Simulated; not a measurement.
# Work function of Mg/Re(0001)

A slab of Mg/Re(0001) between vacuum on both sides (PBE, 6 × 6 k-points in the plane). The curve is the electrostatic potential energy of an electron, averaged over planes parallel to the surface; zero is the Fermi level.

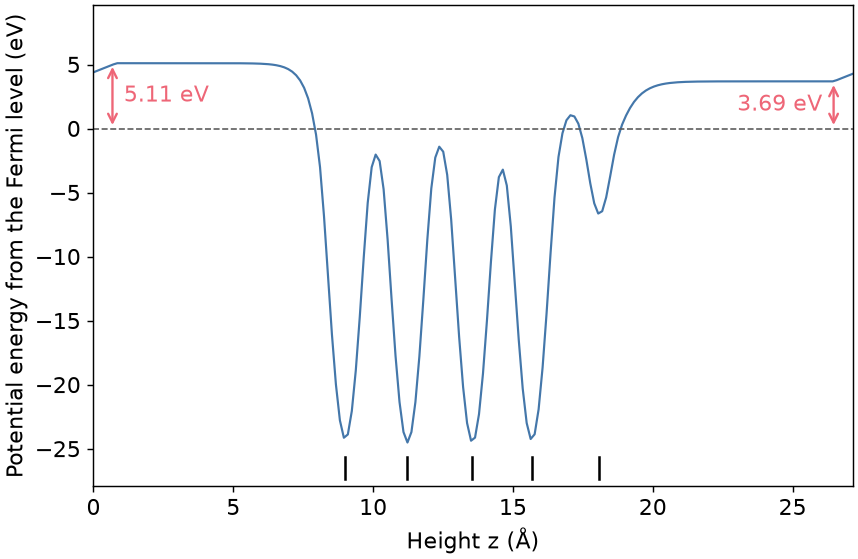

Away from the slab the potential is flat, and its height above the Fermi level is the work function: 3.69 eV on the upper face and 5.11 eV on the lower one. The difference of 1.42 eV is the step that the slab's dipole makes between its two sides. The kink at the cell's edge is the counter-step of the dipole correction. The ticks at the foot mark the five atomic layers, the adsorbate among them, 9.1 Å from the first to the last. There is one Mg atom to 13.2 Å² of surface. Mg sits on the upper face alone, in fcc hollows; whether it would rather sit elsewhere isn't told here. The lower face is bare. Near the atoms the curve depends on how their cores are smoothed; only its flat parts count here. With so few layers the work function can still change by about a tenth of an eV as the slab grows.

Values given without a source come from calculations.

Run time: 5.3 min on 4 threads of Arm Neoverse V2, shared host (relaxation of atoms and DOS, PBE, MgRe8, 18 atoms, k-mesh 6×6×1, cutoff 420 eV).
